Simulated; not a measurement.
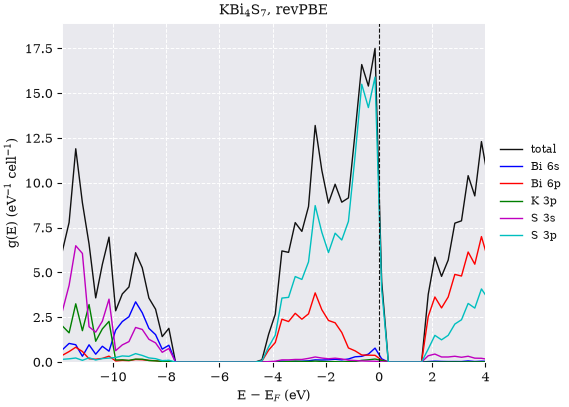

Density of states. Energies are counted from the Fermi level. The partial curves are projected on Löwdin-orthogonalised atomic shells.

System: KBi4S7, space group P1 (No. 1), 12 atoms in the cell.

```cif
data_structure
_symmetry_space_group_name_H-M 'P1'
_symmetry_Int_Tables_number 1
_cell_length_a 4.1137
_cell_length_b 6.9635
_cell_length_c 12.2132
_cell_angle_alpha 104.307
_cell_angle_beta 90.326
_cell_angle_gamma 106.755
_cell_volume 323.50
loop_
_atom_site_label
_atom_site_type_symbol
_atom_site_symmetry_multiplicity
_atom_site_Wyckoff_symbol
_atom_site_fract_x
_atom_site_fract_y
_atom_site_fract_z
_atom_site_occupancy
Bi1 Bi 1 a 0.87503 0.74899 0.06591 1
Bi2 Bi 1 a 0.13998 0.24588 0.93151 1
Bi3 Bi 1 a 0.68262 0.35615 0.34125 1
Bi4 Bi 1 a 0.29955 0.63170 0.65619 1
K1 K 1 a 0.00645 0.00320 0.50096 1
S1 S 1 a 0.05782 0.06541 0.30804 1
S2 S 1 a 0.98386 0.93770 0.70286 1
S3 S 1 a 0.74399 0.48348 0.84587 1
S4 S 1 a 0.25929 0.51193 0.14330 1
S5 S 1 a 0.64492 0.29942 0.54614 1
S6 S 1 a 0.36350 0.71111 0.45300 1
S7 S 1 a 0.49798 0.99175 0.00290 1
```

Computed with an electronic-structure code: DFT with revPBE, PAW plane waves, no spin polarisation, 5×3×2 k mesh, 420 eV cutoff.

> What is the density of states at the Fermi level?

It is a metal. The density of states at the Fermi level isn't well fixed here: it changes fast, and within 0.3 eV it runs from 0.9 to 18 per eV and cell.

> Where is the tallest peak in the window, and which states make it?

The tallest peak in the window is at −0.2 eV; by projected weight it is S 3p almost alone.

The structure was built from a prototype or by substitution, so it need not be a known phase. The atoms aren't at rest in this cell (largest force 2.9 eV/Å), so the relaxed material can differ. Spin-orbit coupling is left out, which matters for Bi.

The run behind this (12 atoms in its input) took 1.8 min of wall time on 2 threads (processor not recorded). The program was a development build.
